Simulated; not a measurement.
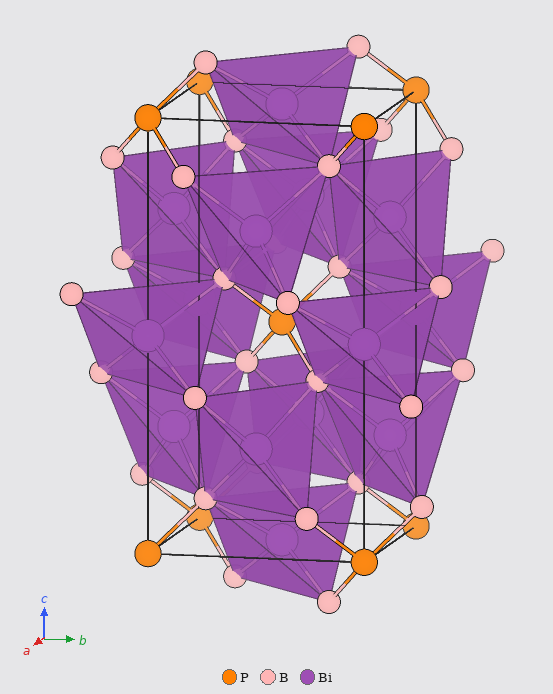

A polyhedral rendering, viewed slightly off an axis. The conventional unit cell is drawn as a box. Some atoms of the next cells are drawn as well.

Bi$_{3}$B$_{4}$P, space group I-42m (No. 121), a = 5.243 Å, b = 5.243 Å, c = 10.424 Å, α = 90.00°, β = 90.00°, γ = 90.00°. The structure comes from a structure type filled with these elements by a generator (whether the compound takes this form wasn't checked). Earlier steps of the study, as a rule a relaxation of our own, may have changed the cell and positions, so they can lie some per cent off the listed ones. It was the input of a calculation with the program.

This one geometry was computed with an electronic-structure code (DFT, plane waves, PAW) at five levels of theory: r2SCAN, PBE, HSE06, PBE with spin-orbit coupling and PBE0. It was relaxed beforehand with r2SCAN.

Q: Which level gives the highest pressure at this volume, and what does that say about its equilibrium volume?

A: Highest: PBE (1.3 GPa) and PBE with spin-orbit coupling (1.1 GPa), which points to the largest equilibrium volume. Lowest, with the smallest volume: HSE06 (-1.8 GPa) and PBE0 (-2.0 GPa). Levels within 0.5 GPa of each other can't be told apart.

Q: How does the band gap change with the level of theory?

A: PBE with spin-orbit coupling: a gap of 0.30 eV, indirect; PBE: a gap of 0.47 eV, indirect; r2SCAN: a gap of 0.61 eV, indirect; HSE06: a gap of 0.98 eV, indirect; PBE0: a gap of 1.61 eV, indirect.

Q: Collect the results in a table.

A:
| level | cutoff (eV) | k-mesh of the run's cell | gap (eV) | pressure (GPa) |
| --- | --- | --- | --- | --- |
| r2SCAN | 500 | 8×8×8 | 0.61 | 0.0 |
| PBE | 420 | 8×8×8 | 0.47 | 1.3 |
| HSE06 | 420 | 4×4×4 | 0.98 | -1.8 |
| PBE with spin-orbit coupling | 420 | 8×8×8 | 0.30 | 1.1 |
| PBE0 | 420 | 4×4×4 | 1.61 | -2.0 |

Gaps are taken on the k-mesh, the band path or extra points of each run.

Time and hardware: 5 timed runs behind this (inputs of 8 atoms) needed 7.7 to 52 s of wall time each (median 23 s), on 2 threads of AMD EPYC 7R13 (Zen 3), plus one NVIDIA H100 GPU for 3 of the runs. Of these: PBE band structure, 20 s on 2 threads; r2SCAN single point, 23 s on 2 threads; PBE0 single point, 48 s on one NVIDIA H100 GPU, with 2 threads; HSE06 single point, 52 s on one NVIDIA H100 GPU, with 2 threads. The times give a sense of scale, and aren't a controlled comparison. The hosts were shared, and the program was a development build.
